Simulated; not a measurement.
# Run report: CH₈OSi, molecular dynamics (part 1 of 3)

System: CH₈OSi.
Method: RKS B3LYP-D4/def2-SVP.

It belongs to a series of runs on one base structure; here: dynamics from the highest image of the converged band. Figures and captions count atoms from 1; the log counts them from 0 in places.

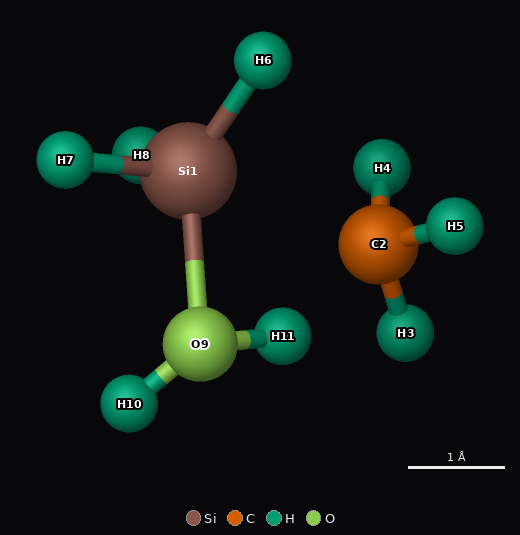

Figure 1. The structure as given in the input (ball-and-stick view, seen at a tilt; atoms are numbered from 1 in the order of the input). Bond lengths as drawn: C–H 1.10 to 1.11 Å, H–O 0.97 to 1.11 Å, H–Si 1.49 to 1.52 Å and O–Si 1.90 Å.

**Results in brief**

- outcome: finished
- mean temperature over the second half: 2217 K
- trajectory: 200 steps, 100 fs
- ensemble: nve
- temperature in the input: 300.0 K
- time step: 0.5 fs
- potential energy (last step): −11088.6549 eV
- mean-field energy (last step): −11088.5107 eV
- largest force (length of the vector) (last step): 1.637 eV/Å
- hardware: 2 threads of AMD EPYC (Zen 3), 24 GiB of memory available, shared host
- wall time: 3.7 min (CPU time 6.8 min)
- peak memory: 0.18 GiB

**Notes**

So short a trajectory is not equilibrated.

**Input**
```yaml
crystal:
  periodic: [false, false, false]
  atoms:
    - { symbol: Si, position_ang: [-0.204096, 0.063164, -0.019167] }
    - { symbol: C, position_ang: [-0.066141, -0.159303, 2.223895] }
    - { symbol: H, position_ang: [-0.755826, -0.605714, 2.971344] }
    - { symbol: H, position_ang: [0.744394, -0.895727, 2.117961] }
    - { symbol: H, position_ang: [0.356645, 0.754881, 2.672186] }
    - { symbol: H, position_ang: [1.108545, 0.767606, 0.077812] }
    - { symbol: H, position_ang: [-0.66706, 0.511642, -1.391061] }
    - { symbol: H, position_ang: [-0.129917, -1.416469, -0.188495] }
    - { symbol: O, position_ang: [-1.857822, 0.695736, 0.670882] }
    - { symbol: H, position_ang: [-2.704275, 0.399407, 0.292403] }
    - { symbol: H, position_ang: [-1.388946, 0.236776, 1.564541] }
basis:
  gaussian: { orbitals: def2-SVP }
hamiltonian:
  xc: b3lyp
  dispersion: d4
md:
  timestep: 0.5
  n_steps: 200
  ensemble: nve
  temperature: 300.0
  initial_velocities: maxwell_boltzmann
  seed: 5750
```

Launched with:
```bash
dft run input.yaml --threads 2 --pin off --max-ram 3072MiB --backend cpu --events-out ev --progress --plain --runs-dir out
```

**Output**
```
Engine: dft, x86_64-unknown-linux-gnu
Functional definition: B3LYP
  parameter a0 = 0.2
  parameter ax = 0.72
  parameter ac = 0.81
  exchange = (1 - a0 - ax)*slater_x + ax*b88_x + a0*exact_x
  correlation = (1 - ac)*vwn_rpa_c + ac*lyp_c
918 factors; integrals over basis functions are off by at most 6.2e-4 eV
mean field evaluation 1: about -11078.7888 eV, gradient 5.7e1 eV
mean field evaluation 2: about -11072.4745 eV, gradient 7.6e1 eV
mean field evaluation 4: about -11085.7884 eV, gradient 4.5e0 eV
mean field evaluation 8: about -11085.8342 eV, gradient 1.3e-2 eV
mean field -11085.83424285 eV, -407.3968941764 hartree, gradient 2.3e-5 eV, S^2 0.000000; 0 other end points of the search recorded, 0 dependent functions left out
the calculation of the forces begins
reference -11085.83448295 eV, -407.3969030000 hartree; 18, 18 occupied and 68, 68 virtual orbitals, 918 factors
md step     0: t =     0.00 fs  T =   300.0 K  F+E_penalty+E_count = -11086.10399444 eV  E_kin = 0.349002 eV  conserved = -11085.75499244 eV  (23 SCF iters)
these checks for a lower state are left out or cut short: starts, cluster_reference, orbital_swaps, neighbouring_geometries, increment
918 factors; integrals over basis functions are off by at most 6.4e-4 eV
mean field evaluation 16: about -11085.8226 eV, gradient 4.1e-3 eV
mean field -11085.82434174 eV, -407.3965303173 hartree, gradient 2.3e-5 eV, S^2 0.000000; 0 other end points of the search recorded, 0 dependent functions left out
the calculation of the forces begins
reference -11085.82458186 eV, -407.3965391414 hartree; 18, 18 occupied and 68, 68 virtual orbitals, 918 factors
md step     1: t =     0.50 fs  T =   291.5 K  F+E_penalty+E_count = -11086.09392587 eV  E_kin = 0.339109 eV  conserved = -11085.75481722 eV  (25 SCF iters, 3 dispersion substeps)
[... from here on the SCF iterations and repeated set-up lines of each step are left out, up to the last step ...]
md step     2: t =     1.00 fs  T =   268.2 K  F+E_penalty+E_count = -11086.06641114 eV  E_kin = 0.312066 eV  conserved = -11085.75434560 eV  (25 SCF iters, 3 dispersion substeps)
md step     3: t =     1.50 fs  T =   236.5 K  F+E_penalty+E_count = -11086.02883810 eV  E_kin = 0.275123 eV  conserved = -11085.75371464 eV  (25 SCF iters, 3 dispersion substeps)
md step     4: t =     2.00 fs  T =   204.5 K  F+E_penalty+E_count = -11085.99107670 eV  E_kin = 0.237960 eV  conserved = -11085.75311671 eV  (25 SCF iters, 3 dispersion substeps)
md step     5: t =     2.50 fs  T =   180.3 K  F+E_penalty+E_count = -11085.96246779 eV  E_kin = 0.209731 eV  conserved = -11085.75273699 eV  (25 SCF iters, 3 dispersion substeps)
md step     6: t =     3.00 fs  T =   168.7 K  F+E_penalty+E_count = -11085.94895806 eV  E_kin = 0.196281 eV  conserved = -11085.75267706 eV  (25 SCF iters, 3 dispersion substeps)
md step     7: t =     3.50 fs  T =   170.7 K  F+E_penalty+E_count = -11085.95152347 eV  E_kin = 0.198611 eV  conserved = -11085.75291274 eV  (24 SCF iters, 3 dispersion substeps)
md step     8: t =     4.00 fs  T =   183.3 K  F+E_penalty+E_count = -11085.96651655 eV  E_kin = 0.213202 eV  conserved = -11085.75331500 eV  (24 SCF iters, 3 dispersion substeps)
md step     9: t =     4.50 fs  T =   201.1 K  F+E_penalty+E_count = -11085.98763576 eV  E_kin = 0.233918 eV  conserved = -11085.75371749 eV  (23 SCF iters, 3 dispersion substeps)
md step    10: t =     5.00 fs  T =   218.8 K  F+E_penalty+E_count = -11086.00852315 eV  E_kin = 0.254542 eV  conserved = -11085.75398083 eV  (24 SCF iters, 3 dispersion substeps)
md step    11: t =     5.50 fs  T =   232.9 K  F+E_penalty+E_count = -11086.02500562 eV  E_kin = 0.270983 eV  conserved = -11085.75402275 eV  (24 SCF iters, 3 dispersion substeps)
md step    12: t =     6.00 fs  T =   243.0 K  F+E_penalty+E_count = -11086.03646282 eV  E_kin = 0.282640 eV  conserved = -11085.75382269 eV  (24 SCF iters, 3 dispersion substeps)
md step    13: t =     6.50 fs  T =   251.6 K  F+E_penalty+E_count = -11086.04618241 eV  E_kin = 0.292753 eV  conserved = -11085.75342898 eV  (24 SCF iters, 3 dispersion substeps)
md step    14: t =     7.00 fs  T =   264.4 K  F+E_penalty+E_count = -11086.06058411 eV  E_kin = 0.307610 eV  conserved = -11085.75297393 eV  (24 SCF iters, 3 dispersion substeps)
md step    15: t =     7.50 fs  T =   287.5 K  F+E_penalty+E_count = -11086.08713077 eV  E_kin = 0.334458 eV  conserved = -11085.75267267 eV  (24 SCF iters, 3 dispersion substeps)
md step    16: t =     8.00 fs  T =   325.2 K  F+E_penalty+E_count = -11086.13103950 eV  E_kin = 0.378267 eV  conserved = -11085.75277230 eV  (24 SCF iters, 3 dispersion substeps)
md step    17: t =     8.50 fs  T =   376.7 K  F+E_penalty+E_count = -11086.19164548 eV  E_kin = 0.438193 eV  conserved = -11085.75345274 eV  (24 SCF iters, 3 dispersion substeps)
md step    18: t =     9.00 fs  T =   434.3 K  F+E_penalty+E_count = -11086.25992464 eV  E_kin = 0.505202 eV  conserved = -11085.75472232 eV  (24 SCF iters, 3 dispersion substeps)
md step    19: t =     9.50 fs  T =   483.4 K  F+E_penalty+E_count = -11086.31872802 eV  E_kin = 0.562396 eV  conserved = -11085.75633231 eV  (24 SCF iters, 3 dispersion substeps)
md step    20: t =    10.00 fs  T =   506.6 K  F+E_penalty+E_count = -11086.34700742 eV  E_kin = 0.589316 eV  conserved = -11085.75769177 eV  (24 SCF iters, 3 dispersion substeps)
md step    21: t =    10.50 fs  T =   491.0 K  F+E_penalty+E_count = -11086.32907851 eV  E_kin = 0.571201 eV  conserved = -11085.75787759 eV  (24 SCF iters, 3 dispersion substeps)
md step    22: t =    11.00 fs  T =   440.0 K  F+E_penalty+E_count = -11086.26802501 eV  E_kin = 0.511917 eV  conserved = -11085.75610842 eV  (24 SCF iters, 3 dispersion substeps)
md step    23: t =    11.50 fs  T =   380.5 K  F+E_penalty+E_count = -11086.19553035 eV  E_kin = 0.442688 eV  conserved = -11085.75284279 eV  (24 SCF iters, 3 dispersion substeps)
md step    24: t =    12.00 fs  T =   354.7 K  F+E_penalty+E_count = -11086.16293985 eV  E_kin = 0.412630 eV  conserved = -11085.75031026 eV  (24 SCF iters, 3 dispersion substeps)
md step    25: t =    12.50 fs  T =   393.5 K  F+E_penalty+E_count = -11086.20843759 eV  E_kin = 0.457758 eV  conserved = -11085.75067984 eV  (24 SCF iters, 3 dispersion substeps)
md step    26: t =    13.00 fs  T =   492.8 K  F+E_penalty+E_count = -11086.32678221 eV  E_kin = 0.573271 eV  conserved = -11085.75351132 eV  (24 SCF iters, 3 dispersion substeps)
md step    27: t =    13.50 fs  T =   617.9 K  F+E_penalty+E_count = -11086.47528522 eV  E_kin = 0.718866 eV  conserved = -11085.75641908 eV  (24 SCF iters, 3 dispersion substeps)
md step    28: t =    14.00 fs  T =   730.4 K  F+E_penalty+E_count = -11086.60748744 eV  E_kin = 0.849688 eV  conserved = -11085.75779939 eV  (24 SCF iters, 3 dispersion substeps)
md step    29: t =    14.50 fs  T =   808.2 K  F+E_penalty+E_count = -11086.69786589 eV  E_kin = 0.940164 eV  conserved = -11085.75770190 eV  (24 SCF iters, 3 dispersion substeps)
md step    30: t =    15.00 fs  T =   848.1 K  F+E_penalty+E_count = -11086.74343679 eV  E_kin = 0.986588 eV  conserved = -11085.75684870 eV  (24 SCF iters, 3 dispersion substeps)
md step    31: t =    15.50 fs  T =   858.3 K  F+E_penalty+E_count = -11086.75423398 eV  E_kin = 0.998454 eV  conserved = -11085.75577995 eV  (24 SCF iters, 3 dispersion substeps)
md step    32: t =    16.00 fs  T =   851.4 K  F+E_penalty+E_count = -11086.74516749 eV  E_kin = 0.990460 eV  conserved = -11085.75470735 eV  (24 SCF iters, 3 dispersion substeps)
md step    33: t =    16.50 fs  T =   841.2 K  F+E_penalty+E_count = -11086.73226822 eV  E_kin = 0.978579 eV  conserved = -11085.75368926 eV  (24 SCF iters, 3 dispersion substeps)
md step    34: t =    17.00 fs  T =   841.1 K  F+E_penalty+E_count = -11086.73125268 eV  E_kin = 0.978466 eV  conserved = -11085.75278678 eV  (24 SCF iters, 3 dispersion substeps)
md step    35: t =    17.50 fs  T =   863.1 K  F+E_penalty+E_count = -11086.75622946 eV  E_kin = 1.004120 eV  conserved = -11085.75210982 eV  (24 SCF iters, 3 dispersion substeps)
md step    36: t =    18.00 fs  T =   916.3 K  F+E_penalty+E_count = -11086.81779851 eV  E_kin = 1.066002 eV  conserved = -11085.75179638 eV  (24 SCF iters, 3 dispersion substeps)
md step    37: t =    18.50 fs  T =  1004.8 K  F+E_penalty+E_count = -11086.92083854 eV  E_kin = 1.168869 eV  conserved = -11085.75196922 eV  (24 SCF iters, 3 dispersion substeps)
md step    38: t =    19.00 fs  T =  1126.0 K  F+E_penalty+E_count = -11087.06261517 eV  E_kin = 1.309907 eV  conserved = -11085.75270839 eV  (24 SCF iters, 3 dispersion substeps)
md step    39: t =    19.50 fs  T =  1270.2 K  F+E_penalty+E_count = -11087.23167383 eV  E_kin = 1.477645 eV  conserved = -11085.75402898 eV  (24 SCF iters, 3 dispersion substeps)
md step    40: t =    20.00 fs  T =  1420.1 K  F+E_penalty+E_count = -11087.40791169 eV  E_kin = 1.652088 eV  conserved = -11085.75582367 eV  (24 SCF iters, 3 dispersion substeps)
md step    41: t =    20.50 fs  T =  1553.3 K  F+E_penalty+E_count = -11087.56473484 eV  E_kin = 1.807003 eV  conserved = -11085.75773202 eV  (23 SCF iters, 3 dispersion substeps)
md step    42: t =    21.00 fs  T =  1647.1 K  F+E_penalty+E_count = -11087.67516497 eV  E_kin = 1.916170 eV  conserved = -11085.75899458 eV  (23 SCF iters, 3 dispersion substeps)
md step    43: t =    21.50 fs  T =  1689.1 K  F+E_penalty+E_count = -11087.72356429 eV  E_kin = 1.964965 eV  conserved = -11085.75859887 eV  (24 SCF iters, 3 dispersion substeps)
md step    44: t =    22.00 fs  T =  1688.2 K  F+E_penalty+E_count = -11087.71999079 eV  E_kin = 1.963894 eV  conserved = -11085.75609647 eV  (23 SCF iters, 3 dispersion substeps)
md step    45: t =    22.50 fs  T =  1678.1 K  F+E_penalty+E_count = -11087.70487856 eV  E_kin = 1.952149 eV  conserved = -11085.75272941 eV  (24 SCF iters, 3 dispersion substeps)
md step    46: t =    23.00 fs  T =  1700.5 K  F+E_penalty+E_count = -11087.72932483 eV  E_kin = 1.978255 eV  conserved = -11085.75106953 eV  (24 SCF iters, 3 dispersion substeps)
md step    47: t =    23.50 fs  T =  1775.8 K  F+E_penalty+E_count = -11087.81823795 eV  E_kin = 2.065821 eV  conserved = -11085.75241655 eV  (24 SCF iters, 3 dispersion substeps)
md step    48: t =    24.00 fs  T =  1888.3 K  F+E_penalty+E_count = -11087.95203683 eV  E_kin = 2.196719 eV  conserved = -11085.75531761 eV  (23 SCF iters, 3 dispersion substeps)
md step    49: t =    24.50 fs  T =  2001.9 K  F+E_penalty+E_count = -11088.08646404 eV  E_kin = 2.328934 eV  conserved = -11085.75752960 eV  (24 SCF iters, 3 dispersion substeps)
md step    50: t =    25.00 fs  T =  2086.1 K  F+E_penalty+E_count = -11088.18505055 eV  E_kin = 2.426871 eV  conserved = -11085.75817966 eV  (23 SCF iters, 3 dispersion substeps)
md step    51: t =    25.50 fs  T =  2128.6 K  F+E_penalty+E_count = -11088.23390702 eV  E_kin = 2.476250 eV  conserved = -11085.75765675 eV  (23 SCF iters, 3 dispersion substeps)
md step    52: t =    26.00 fs  T =  2132.9 K  F+E_penalty+E_count = -11088.23786695 eV  E_kin = 2.481265 eV  conserved = -11085.75660149 eV  (23 SCF iters, 3 dispersion substeps)
md step    53: t =    26.50 fs  T =  2111.1 K  F+E_penalty+E_count = -11088.21140558 eV  E_kin = 2.455975 eV  conserved = -11085.75543054 eV  (24 SCF iters, 3 dispersion substeps)
md step    54: t =    27.00 fs  T =  2078.1 K  F+E_penalty+E_count = -11088.17194374 eV  E_kin = 2.417574 eV  conserved = -11085.75436952 eV  (24 SCF iters, 3 dispersion substeps)
md step    55: t =    27.50 fs  T =  2047.8 K  F+E_penalty+E_count = -11088.13584691 eV  E_kin = 2.382277 eV  conserved = -11085.75356965 eV  (24 SCF iters, 3 dispersion substeps)
md step    56: t =    28.00 fs  T =  2030.9 K  F+E_penalty+E_count = -11088.11572099 eV  E_kin = 2.362591 eV  conserved = -11085.75313041 eV  (23 SCF iters, 3 dispersion substeps)
md step    57: t =    28.50 fs  T =  2033.4 K  F+E_penalty+E_count = -11088.11866219 eV  E_kin = 2.365583 eV  conserved = -11085.75307910 eV  (23 SCF iters, 3 dispersion substeps)
md step    58: t =    29.00 fs  T =  2056.4 K  F+E_penalty+E_count = -11088.14569884 eV  E_kin = 2.392317 eV  conserved = -11085.75338218 eV  (24 SCF iters, 3 dispersion substeps)
md step    59: t =    29.50 fs  T =  2095.9 K  F+E_penalty+E_count = -11088.19222298 eV  E_kin = 2.438229 eV  conserved = -11085.75399420 eV  (25 SCF iters, 3 dispersion substeps)
md step    60: t =    30.00 fs  T =  2143.7 K  F+E_penalty+E_count = -11088.24871977 eV  E_kin = 2.493829 eV  conserved = -11085.75489029 eV  (23 SCF iters, 3 dispersion substeps)
md step    61: t =    30.50 fs  T =  2188.0 K  F+E_penalty+E_count = -11088.30138568 eV  E_kin = 2.545357 eV  conserved = -11085.75602832 eV  (23 SCF iters, 3 dispersion substeps)
md step    62: t =    31.00 fs  T =  2214.3 K  F+E_penalty+E_count = -11088.33323977 eV  E_kin = 2.576008 eV  conserved = -11085.75723164 eV  (24 SCF iters, 3 dispersion substeps)
md step    63: t =    31.50 fs  T =  2208.6 K  F+E_penalty+E_count = -11088.32742181 eV  E_kin = 2.569379 eV  conserved = -11085.75804293 eV  (24 SCF iters, 3 dispersion substeps)
md step    64: t =    32.00 fs  T =  2163.4 K  F+E_penalty+E_count = -11088.27448659 eV  E_kin = 2.516735 eV  conserved = -11085.75775122 eV  (24 SCF iters, 3 dispersion substeps)
md step    65: t =    32.50 fs  T =  2086.1 K  F+E_penalty+E_count = -11088.18269118 eV  E_kin = 2.426817 eV  conserved = -11085.75587394 eV  (24 SCF iters, 3 dispersion substeps)
md step    66: t =    33.00 fs  T =  2003.4 K  F+E_penalty+E_count = -11088.08367256 eV  E_kin = 2.330634 eV  conserved = -11085.75303882 eV  (23 SCF iters, 3 dispersion substeps)
md step    67: t =    33.50 fs  T =  1951.6 K  F+E_penalty+E_count = -11088.02152177 eV  E_kin = 2.270380 eV  conserved = -11085.75114161 eV  (22 SCF iters, 3 dispersion substeps)
md step    68: t =    34.00 fs  T =  1954.0 K  F+E_penalty+E_count = -11088.02489345 eV  E_kin = 2.273210 eV  conserved = -11085.75168308 eV  (23 SCF iters, 3 dispersion substeps)
md step    69: t =    34.50 fs  T =  2004.5 K  F+E_penalty+E_count = -11088.08589921 eV  E_kin = 2.331884 eV  conserved = -11085.75401528 eV  (22 SCF iters, 3 dispersion substeps)
md step    70: t =    35.00 fs  T =  2074.1 K  F+E_penalty+E_count = -11088.16910685 eV  E_kin = 2.412925 eV  conserved = -11085.75618165 eV  (23 SCF iters, 3 dispersion substeps)
md step    71: t =    35.50 fs  T =  2134.0 K  F+E_penalty+E_count = -11088.23953616 eV  E_kin = 2.482520 eV  conserved = -11085.75701639 eV  (22 SCF iters, 3 dispersion substeps)
md step    72: t =    36.00 fs  T =  2169.8 K  F+E_penalty+E_count = -11088.28090135 eV  E_kin = 2.524210 eV  conserved = -11085.75669161 eV  (24 SCF iters, 3 dispersion substeps)
md step    73: t =    36.50 fs  T =  2182.4 K  F+E_penalty+E_count = -11088.29481333 eV  E_kin = 2.538923 eV  conserved = -11085.75589028 eV  (23 SCF iters, 3 dispersion substeps)
md step    74: t =    37.00 fs  T =  2180.2 K  F+E_penalty+E_count = -11088.29140002 eV  E_kin = 2.536299 eV  conserved = -11085.75510088 eV  (24 SCF iters, 3 dispersion substeps)
md step    75: t =    37.50 fs  T =  2172.4 K  F+E_penalty+E_count = -11088.28176064 eV  E_kin = 2.527261 eV  conserved = -11085.75449923 eV  (24 SCF iters, 3 dispersion substeps)
md step    76: t =    38.00 fs  T =  2166.7 K  F+E_penalty+E_count = -11088.27475988 eV  E_kin = 2.520661 eV  conserved = -11085.75409915 eV  (24 SCF iters, 3 dispersion substeps)
md step    77: t =    38.50 fs  T =  2168.4 K  F+E_penalty+E_count = -11088.27641809 eV  E_kin = 2.522553 eV  conserved = -11085.75386543 eV  (23 SCF iters, 3 dispersion substeps)
md step    78: t =    39.00 fs  T =  2180.4 K  F+E_penalty+E_count = -11088.29024562 eV  E_kin = 2.536494 eV  conserved = -11085.75375142 eV  (24 SCF iters, 3 dispersion substeps)
md step    79: t =    39.50 fs  T =  2204.1 K  F+E_penalty+E_count = -11088.31786595 eV  E_kin = 2.564146 eV  conserved = -11085.75372044 eV  (24 SCF iters, 3 dispersion substeps)
md step    80: t =    40.00 fs  T =  2239.9 K  F+E_penalty+E_count = -11088.35950609 eV  E_kin = 2.605723 eV  conserved = -11085.75378334 eV  (24 SCF iters, 3 dispersion substeps)
md step    81: t =    40.50 fs  T =  2286.4 K  F+E_penalty+E_count = -11088.41381942 eV  E_kin = 2.659806 eV  conserved = -11085.75401343 eV  (24 SCF iters, 3 dispersion substeps)
md step    82: t =    41.00 fs  T =  2340.1 K  F+E_penalty+E_count = -11088.47685508 eV  E_kin = 2.722344 eV  conserved = -11085.75451122 eV  (24 SCF iters, 3 dispersion substeps)
md step    83: t =    41.50 fs  T =  2394.3 K  F+E_penalty+E_count = -11088.54074978 eV  E_kin = 2.785440 eV  conserved = -11085.75530969 eV  (23 SCF iters, 3 dispersion substeps)
md step    84: t =    42.00 fs  T =  2438.9 K  F+E_penalty+E_count = -11088.59352663 eV  E_kin = 2.837265 eV  conserved = -11085.75626115 eV  (23 SCF iters, 3 dispersion substeps)
md step    85: t =    42.50 fs  T =  2462.5 K  F+E_penalty+E_count = -11088.62164500 eV  E_kin = 2.864679 eV  conserved = -11085.75696637 eV  (22 SCF iters, 3 dispersion substeps)
md step    86: t =    43.00 fs  T =  2457.8 K  F+E_penalty+E_count = -11088.61614489 eV  E_kin = 2.859272 eV  conserved = -11085.75687317 eV  (22 SCF iters, 3 dispersion substeps)
md step    87: t =    43.50 fs  T =  2428.2 K  F+E_penalty+E_count = -11088.58051810 eV  E_kin = 2.824821 eV  conserved = -11085.75569728 eV  (23 SCF iters, 3 dispersion substeps)
md step    88: t =    44.00 fs  T =  2389.7 K  F+E_penalty+E_count = -11088.53397173 eV  E_kin = 2.779995 eV  conserved = -11085.75397657 eV  (23 SCF iters, 3 dispersion substeps)
md step    89: t =    44.50 fs  T =  2363.7 K  F+E_penalty+E_count = -11088.50277381 eV  E_kin = 2.749811 eV  conserved = -11085.75296312 eV  (23 SCF iters, 3 dispersion substeps)
md step    90: t =    45.00 fs  T =  2362.8 K  F+E_penalty+E_count = -11088.50216728 eV  E_kin = 2.748700 eV  conserved = -11085.75346719 eV  (23 SCF iters, 3 dispersion substeps)
md step    91: t =    45.50 fs  T =  2381.1 K  F+E_penalty+E_count = -11088.52499209 eV  E_kin = 2.770036 eV  conserved = -11085.75495592 eV  (23 SCF iters, 3 dispersion substeps)
md step    92: t =    46.00 fs  T =  2400.6 K  F+E_penalty+E_count = -11088.54899791 eV  E_kin = 2.792767 eV  conserved = -11085.75623127 eV  (22 SCF iters, 3 dispersion substeps)
md step    93: t =    46.50 fs  T =  2404.5 K  F+E_penalty+E_count = -11088.55389171 eV  E_kin = 2.797243 eV  conserved = -11085.75664826 eV  (23 SCF iters, 3 dispersion substeps)
md step    94: t =    47.00 fs  T =  2385.5 K  F+E_penalty+E_count = -11088.53143195 eV  E_kin = 2.775089 eV  conserved = -11085.75634255 eV  (23 SCF iters, 3 dispersion substeps)
md step    95: t =    47.50 fs  T =  2345.6 K  F+E_penalty+E_count = -11088.48444131 eV  E_kin = 2.728732 eV  conserved = -11085.75570920 eV  (23 SCF iters, 3 dispersion substeps)
md step    96: t =    48.00 fs  T =  2292.0 K  F+E_penalty+E_count = -11088.42138048 eV  E_kin = 2.666356 eV  conserved = -11085.75502445 eV  (23 SCF iters, 3 dispersion substeps)
md step    97: t =    48.50 fs  T =  2232.9 K  F+E_penalty+E_count = -11088.35205897 eV  E_kin = 2.597632 eV  conserved = -11085.75442651 eV  (23 SCF iters, 3 dispersion substeps)
```
